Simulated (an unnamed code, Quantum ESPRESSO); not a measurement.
# Pt chain with one bond drawn out by 1.0 Å: ballistic transmission, part 2 of 4

Aim: the zero-bias transmission with pwcond for this junction: Pt chain with one bond drawn out by 1.0 Å.

Quantum ESPRESSO 7.5; plane-wave DFT, PBE, GBRV ultrasoft pseudopotentials; cross-check by the unnamed code with PAW datasets.

So far. Step 2 (Ground state): The run needed 18 iterations to bring the estimated error under 1e-07 Ry; the largest force on any atom, held or free, is 0.37 eV/Å.

### 3. The open system

Level of this step: transmission by pwcond, lead and junction from one cell; plane-wave DFT, PBE, GBRV ultrasoft pseudopotentials (Quantum ESPRESSO).

prefixt takes both regions from one run: the lead from 0 to bdl, the scattering region from bdl to bds (units of alat). ikind = 1 puts the same lead on both sides. The program's T_tot counts both spins in a run without spin; the tables below give T per spin.

The input, cond.in:

```
&inputcond
  outdir = './out'
  prefixt = 'scf'
  tran_file = 'cond.dat'
  bdl = 0.6400000000
  bds = 4.6133333333
  ikind = 1
  ewind = 4.0
  epsproj = 1e-05
  nz1 = 7
  energy0 = 2.0
  denergy = -0.1
/
1
  0.00000000 0.00000000 1.00000000
41
```

On the command line:

```sh
> OMP_NUM_THREADS=1 mpirun -n 4 pwcond.x -in cond.in > cond.out
```

Log:

```text
[banner, memory and clock lines left out]
Program PWCOND v.7.5 starts

          URL

     ./out/scf.save/

     IMPORTANT: XC functional enforced from input :
     Exchange-correlation= PBE
                           (   1   4   3   4   0   0   0)
     Any further DFT definition will be discarded
     Please, verify this is what you really want

     negative rho (up, down):  2.525E+00 0.000E+00
     Reading collected, re-writing distributed wavefunctions

===== INPUT FILE containing all the regions =====

     GEOMETRY:

     lattice parameter (alat)  =      14.1729  a.u.
     the volume                =   13133.9460 (a.u.)^3
     the cross section         =     200.8724 (a.u.)^2
     l of the unit cell        =       4.6133 (alat)
     number of atoms/cell      =           14
     number of atomic types    =            1

     crystal axes: (cart. coord. in units of alat)
               a(1) = (  1.0000  0.0000  0.0000 )
               a(2) = (  0.0000  1.0000  0.0000 )
               a(3) = (  0.0000  0.0000  4.6133 )

   Cartesian axes

     site n.     atom                  positions (alat units)
          1        Pt     tau(  1)=(  0.5000  0.5000  4.6133  )
          2        Pt     tau(  2)=(  0.5000  0.5000  0.3200  )
          3        Pt     tau(  3)=(  0.5000  0.5000  0.6400  )
          4        Pt     tau(  4)=(  0.5000  0.5000  0.9600  )
          5        Pt     tau(  5)=(  0.5000  0.5000  1.2800  )
          6        Pt     tau(  6)=(  0.5000  0.5000  1.6000  )
          7        Pt     tau(  7)=(  0.5000  0.5000  1.9200  )
          8        Pt     tau(  8)=(  0.5000  0.5000  2.3733  )
          9        Pt     tau(  9)=(  0.5000  0.5000  2.6933  )
         10        Pt     tau( 10)=(  0.5000  0.5000  3.0133  )
         11        Pt     tau( 11)=(  0.5000  0.5000  3.3333  )
         12        Pt     tau( 12)=(  0.5000  0.5000  3.6533  )
         13        Pt     tau( 13)=(  0.5000  0.5000  3.9733  )
         14        Pt     tau( 14)=(  0.5000  0.5000  4.2933  )

     nr1s                      =           54
     nr2s                      =           54
     nr3s                      =          243
     nr1sx                     =           54
     nr2sx                     =           54
     nr3sx                     =          243
     nr1                       =           60
     nr2                       =           60
     nr3                       =          288
     nr1x                      =           60
     nr2x                      =           60
     nr3x                      =          288

 _______________________________
  Radii of nonlocal spheres:

     type       ibeta     ang. mom.          radius (alat units)
       Pt         1         0                    0.1753
       Pt         2         0                    0.1753
       Pt         3         1                    0.1753
       Pt         4         1                    0.1753
       Pt         5         2                    0.1753
       Pt         6         2                    0.1753
----- General information -----

--- T calc. with identical leads (ikind=1) ---

     nrx                       =           54
     nry                       =           54
     nz1                       =            7

     energy0               =         2.0E+00
     denergy               =        -1.0E-01
     nenergy               =         41
     ecut2d                =         3.4E+01
     ewind                 =         4.0E+00
     epsproj               =         1.0E-05

     number of k_|| points=    1
                       cryst. coord.
        k(    1) = (   0.0000000   0.0000000), wk =   1.0000000
----- Information about left/right lead -----

     nocros                   =           18
     noins                    =           18
     norb                     =           54
     norbf                    =          234
     nrz                      =           34

      iorb      type   ibeta   ang. mom.   m       position (alat)
        1        1       1        0        1   taunew(   1)=(  0.5000  0.5000  0.0000)
        2        1       2        0        1   taunew(   2)=(  0.5000  0.5000  0.0000)
        3        1       3        1        1   taunew(   3)=(  0.5000  0.5000  0.0000)
        4        1       3        1        2   taunew(   4)=(  0.5000  0.5000  0.0000)
        5        1       3        1        3   taunew(   5)=(  0.5000  0.5000  0.0000)
        6        1       4        1        1   taunew(   6)=(  0.5000  0.5000  0.0000)
        7        1       4        1        2   taunew(   7)=(  0.5000  0.5000  0.0000)
        8        1       4        1        3   taunew(   8)=(  0.5000  0.5000  0.0000)
        9        1       5        2        1   taunew(   9)=(  0.5000  0.5000  0.0000)
       10        1       5        2        2   taunew(  10)=(  0.5000  0.5000  0.0000)
       11        1       5        2        3   taunew(  11)=(  0.5000  0.5000  0.0000)
       12        1       5        2        4   taunew(  12)=(  0.5000  0.5000  0.0000)
       13        1       5        2        5   taunew(  13)=(  0.5000  0.5000  0.0000)
       14        1       6        2        1   taunew(  14)=(  0.5000  0.5000  0.0000)
       15        1       6        2        2   taunew(  15)=(  0.5000  0.5000  0.0000)
       16        1       6        2        3   taunew(  16)=(  0.5000  0.5000  0.0000)
       17        1       6        2        4   taunew(  17)=(  0.5000  0.5000  0.0000)
       18        1       6        2        5   taunew(  18)=(  0.5000  0.5000  0.0000)
       19        1       1        0        1   taunew(  19)=(  0.5000  0.5000  0.3200)
       20        1       2        0        1   taunew(  20)=(  0.5000  0.5000  0.3200)
       21        1       3        1        1   taunew(  21)=(  0.5000  0.5000  0.3200)
       22        1       3        1        2   taunew(  22)=(  0.5000  0.5000  0.3200)
       23        1       3        1        3   taunew(  23)=(  0.5000  0.5000  0.3200)
       24        1       4        1        1   taunew(  24)=(  0.5000  0.5000  0.3200)
       25        1       4        1        2   taunew(  25)=(  0.5000  0.5000  0.3200)
       26        1       4        1        3   taunew(  26)=(  0.5000  0.5000  0.3200)
       27        1       5        2        1   taunew(  27)=(  0.5000  0.5000  0.3200)
       28        1       5        2        2   taunew(  28)=(  0.5000  0.5000  0.3200)
       29        1       5        2        3   taunew(  29)=(  0.5000  0.5000  0.3200)
       30        1       5        2        4   taunew(  30)=(  0.5000  0.5000  0.3200)
       31        1       5        2        5   taunew(  31)=(  0.5000  0.5000  0.3200)
[...]
222        1       4        1        1   taunew( 222)=(  0.5000  0.5000  3.9733)
      223        1       4        1        2   taunew( 223)=(  0.5000  0.5000  3.9733)
      224        1       4        1        3   taunew( 224)=(  0.5000  0.5000  3.9733)
      225        1       5        2        1   taunew( 225)=(  0.5000  0.5000  3.9733)
      226        1       5        2        2   taunew( 226)=(  0.5000  0.5000  3.9733)
      227        1       5        2        3   taunew( 227)=(  0.5000  0.5000  3.9733)
      228        1       5        2        4   taunew( 228)=(  0.5000  0.5000  3.9733)
      229        1       5        2        5   taunew( 229)=(  0.5000  0.5000  3.9733)
      230        1       6        2        1   taunew( 230)=(  0.5000  0.5000  3.9733)
      231        1       6        2        2   taunew( 231)=(  0.5000  0.5000  3.9733)
      232        1       6        2        3   taunew( 232)=(  0.5000  0.5000  3.9733)
      233        1       6        2        4   taunew( 233)=(  0.5000  0.5000  3.9733)
      234        1       6        2        5   taunew( 234)=(  0.5000  0.5000  3.9733)
 ngper, shell number =          545          70
 ngper, n2d =          545         157
---  E-Ef =    2.0000000  k =    0.0000000   0.0000000
---  ie =          1  ik =          1
 Nchannels of the left tip =            1
 Right moving states:
   k1(2pi/a)   k2(2pi/a)   E-Ef (eV)
  -0.2475885   0.0000378   2.0000000
 Left moving states:
   k1(2pi/a)   k2(2pi/a)   E-Ef (eV)
   0.2475885   0.0000378   2.0000000

 to transmit
 Band j to band i transmissions and reflections:
    j         i     |T_ij|^2    |R_ij|^2

    1 -->     1     0.85654     0.14346
   Total T_j, R_j =    0.85654  0.14346

E-Ef(ev), T(x2 spins) =    2.0000000   1.7130757
---  E-Ef =    1.9000000  k =    0.0000000   0.0000000
---  ie =          2  ik =          1
 Nchannels of the left tip =            1
 Right moving states:
   k1(2pi/a)   k2(2pi/a)   E-Ef (eV)
  -0.2540860   0.0000383   1.9000000
 Left moving states:
   k1(2pi/a)   k2(2pi/a)   E-Ef (eV)
   0.2540860   0.0000383   1.9000000

 to transmit
 Band j to band i transmissions and reflections:
    j         i     |T_ij|^2    |R_ij|^2

    1 -->     1     0.84947     0.15053
   Total T_j, R_j =    0.84947  0.15053

E-Ef(ev), T(x2 spins) =    1.9000000   1.6989474
---  E-Ef =    1.8000000  k =    0.0000000   0.0000000
---  ie =          3  ik =          1
 Nchannels of the left tip =            1
 Right moving states:
   k1(2pi/a)   k2(2pi/a)   E-Ef (eV)
  -0.2606420   0.0000388   1.8000000
 Left moving states:
   k1(2pi/a)   k2(2pi/a)   E-Ef (eV)
   0.2606420   0.0000388   1.8000000

 to transmit
 Band j to band i transmissions and reflections:
    j         i     |T_ij|^2    |R_ij|^2

    1 -->     1     0.84255     0.15745
   Total T_j, R_j =    0.84255  0.15745

E-Ef(ev), T(x2 spins) =    1.8000000   1.6851076
[... further energies and points left out ...]
---  E-Ef =   -1.8000000  k =    0.0000000   0.0000000
---  ie =         39  ik =          1
 Nchannels of the left tip =            3
 Right moving states:
   k1(2pi/a)   k2(2pi/a)   E-Ef (eV)
  -0.4284444   0.0000193  -1.8000000
  -0.4593019   0.0000066  -1.8000000
  -0.4593019   0.0000066  -1.8000000
 Left moving states:
   k1(2pi/a)   k2(2pi/a)   E-Ef (eV)
   0.4284444   0.0000193  -1.8000000
   0.4593019   0.0000066  -1.8000000
   0.4593019   0.0000066  -1.8000000

 to transmit
 Band j to band i transmissions and reflections:
    j         i     |T_ij|^2    |R_ij|^2

    1 -->     1     0.30081     0.69919
    1 -->     2     0.00000     0.00000
    1 -->     3     0.00000     0.00000
   Total T_j, R_j =    0.30081  0.69919

    2 -->     1     0.00000     0.00000
    2 -->     2     0.04665     0.22376
    2 -->     3     0.00000     0.72959
   Total T_j, R_j =    0.04665  0.95335

    3 -->     1     0.00000     0.00000
    3 -->     2     0.00000     0.72959
    3 -->     3     0.04665     0.22376
   Total T_j, R_j =    0.04665  0.95335

E-Ef(ev), T(x2 spins) =   -1.8000000   0.7882085
---  E-Ef =   -1.9000000  k =    0.0000000   0.0000000
---  ie =         40  ik =          1
 Nchannels of the left tip =            3
 Right moving states:
   k1(2pi/a)   k2(2pi/a)   E-Ef (eV)
  -0.4363043   0.0000202  -1.9000000
  -0.4744136   0.0000065  -1.9000000
  -0.4744136   0.0000065  -1.9000000
 Left moving states:
   k1(2pi/a)   k2(2pi/a)   E-Ef (eV)
   0.4363043   0.0000202  -1.9000000
   0.4744136   0.0000065  -1.9000000
   0.4744136   0.0000065  -1.9000000

 to transmit
 Band j to band i transmissions and reflections:
    j         i     |T_ij|^2    |R_ij|^2

    1 -->     1     0.28511     0.71489
    1 -->     2     0.00000     0.00000
    1 -->     3     0.00000     0.00000
   Total T_j, R_j =    0.28511  0.71489

    2 -->     1     0.00000     0.00000
    2 -->     2     0.03995     0.07626
    2 -->     3     0.00000     0.88379
   Total T_j, R_j =    0.03995  0.96005

    3 -->     1     0.00000     0.00000
    3 -->     2     0.00000     0.88379
    3 -->     3     0.03995     0.07626
   Total T_j, R_j =    0.03995  0.96005

E-Ef(ev), T(x2 spins) =   -1.9000000   0.7300301
---  E-Ef =   -2.0000000  k =    0.0000000   0.0000000
---  ie =         41  ik =          1
 Nchannels of the left tip =            3
 Right moving states:
   k1(2pi/a)   k2(2pi/a)   E-Ef (eV)
  -0.4440754   0.0000211  -2.0000000
  -0.4898235   0.0000064  -2.0000000
  -0.4898235   0.0000064  -2.0000000
 Left moving states:
   k1(2pi/a)   k2(2pi/a)   E-Ef (eV)
   0.4440754   0.0000211  -2.0000000
   0.4898235   0.0000064  -2.0000000
   0.4898235   0.0000064  -2.0000000

 to transmit
 Band j to band i transmissions and reflections:
    j         i     |T_ij|^2    |R_ij|^2

    1 -->     1     0.27137     0.72863
    1 -->     2     0.00000     0.00000
    1 -->     3     0.00000     0.00000
   Total T_j, R_j =    0.27137  0.72863

    2 -->     1     0.00000     0.00000
    2 -->     2     0.03383     0.00892
    2 -->     3     0.00000     0.95725
   Total T_j, R_j =    0.03383  0.96617

    3 -->     1     0.00000     0.00000
    3 -->     2     0.00000     0.95725
    3 -->     3     0.03383     0.00892
   Total T_j, R_j =    0.03383  0.96617

E-Ef(ev), T(x2 spins) =   -2.0000000   0.6780400
   T_tot     2.00000      0.17131E+01
   T_tot     1.90000      0.16989E+01
   T_tot     1.80000      0.16851E+01
   T_tot     1.70000      0.16716E+01
   T_tot     1.60000      0.16583E+01
   T_tot     1.50000      0.16454E+01
   T_tot     1.40000      0.16329E+01
   T_tot     1.30000      0.16209E+01
   T_tot     1.20000      0.16095E+01
   T_tot     1.10000      0.15990E+01
   T_tot     1.00000      0.15894E+01
   T_tot     0.90000      0.15812E+01
   T_tot     0.80000      0.15747E+01
   T_tot     0.70000      0.16920E+01
   T_tot     0.60000      0.19271E+01
   T_tot     0.50000      0.21052E+01
   T_tot     0.40000      0.22436E+01
   T_tot     0.30000      0.24359E+01
   T_tot     0.20000      0.27350E+01
   T_tot     0.10000      0.30494E+01
   T_tot    -0.00000      0.34254E+01
   T_tot    -0.10000      0.33907E+01
   T_tot    -0.20000      0.29912E+01
   T_tot    -0.30000      0.25875E+01
   T_tot    -0.40000      0.22380E+01
   T_tot    -0.50000      0.19767E+01
   T_tot    -0.60000      0.17608E+01
   T_tot    -0.70000      0.16560E+01
   T_tot    -0.80000      0.15883E+01
   T_tot    -0.90000      0.15333E+01
   T_tot    -1.00000      0.15167E+01
   T_tot    -1.10000      0.15087E+01
   T_tot    -1.20000      0.14505E+01
   T_tot    -1.30000      0.12779E+01
   T_tot    -1.40000      0.11245E+01
   T_tot    -1.50000      0.10589E+01
   T_tot    -1.60000      0.10100E+01
   T_tot    -1.70000      0.85855E+00
   T_tot    -1.80000      0.78821E+00
   T_tot    -1.90000      0.73003E+00
   T_tot    -2.00000      0.67804E+00

Note: The following floating-point exceptions are signalling: IEEE_UNDERFLOW_FLAG
Note: The following floating-point exceptions are signalling: IEEE_UNDERFLOW_FLAG
Note: The following floating-point exceptions are signalling: IEEE_UNDERFLOW_FLAG
Note: The following floating-point exceptions are signalling: IEEE_UNDERFLOW_FLAG
```

Numbers from this step:

- lead channels at the Fermi level, one spin: 4
- transmission at the Fermi level, one spin: 1.713
- conductance: 1.713 G₀

Per spin. Open channels against energy, zero at the Fermi level:

| energy (eV) | open channels |
| --- | --- |
| -2.000 | 3 |
| -1.500 | 4 |
| -1.000 | 6 |
| -0.500 | 6 |
| 0.000 | 4 |
| 0.500 | 3 |
| 1.000 | 1 |
| 1.500 | 1 |
| 2.000 | 1 |

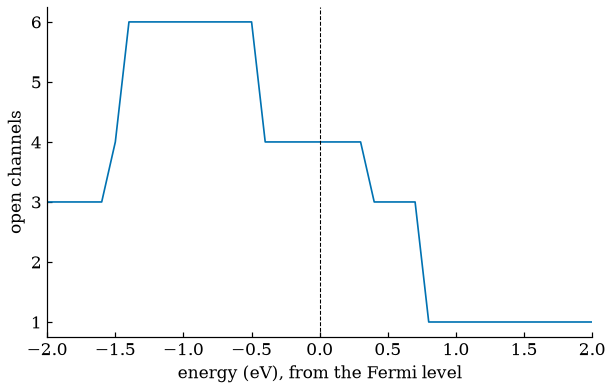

Open channels against energy.

Per spin. Table of transmission by energy, zero at the Fermi level:

| energy (eV) | transmission |
| --- | --- |
| -2.00 | 0.339 |
| -1.80 | 0.394 |
| -1.50 | 0.529 |
| -1.30 | 0.639 |
| -1.10 | 0.754 |
| -0.80 | 0.794 |
| -0.60 | 0.880 |
| -0.40 | 1.12 |
| -0.10 | 1.70 |
| 0.00 | 1.71 |
| 0.10 | 1.52 |
| 0.40 | 1.12 |
| 0.60 | 0.964 |
| 0.80 | 0.787 |
| 1.10 | 0.799 |
| 1.30 | 0.810 |
| 1.50 | 0.823 |
| 1.80 | 0.843 |
| 2.00 | 0.857 |

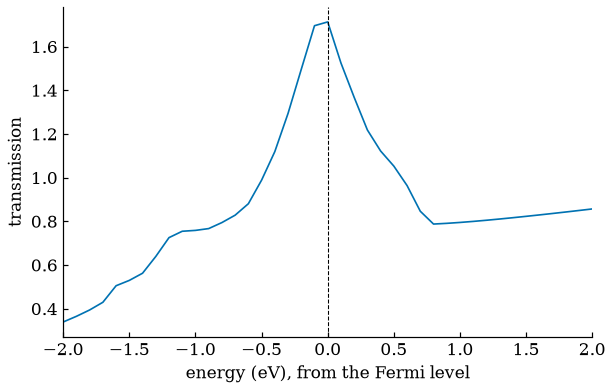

Transmission, plotted against energy.

The run is unpolarised; a magnetic state was not tried, may lie lower and would change T.

At no point does T exceed the number of channels.

(Continued in part 3 of 4.)

[Logs are printed without paths, hosts, clocks, repeated set-up lines and the standing remarks that a program may print on its own settings, such as how far it seeks lower states.]

[Hosts, paths, dates, database ids (printed as entryN), source tags and the programs' standing remarks are cut or masked in the printed files.]

[Maps of the electrostatic potential energy from the unnamed code leave out the sawtooth potential of an applied field or a dipole correction, so their vacuum need not be flat; planar profiles and work functions include it.]
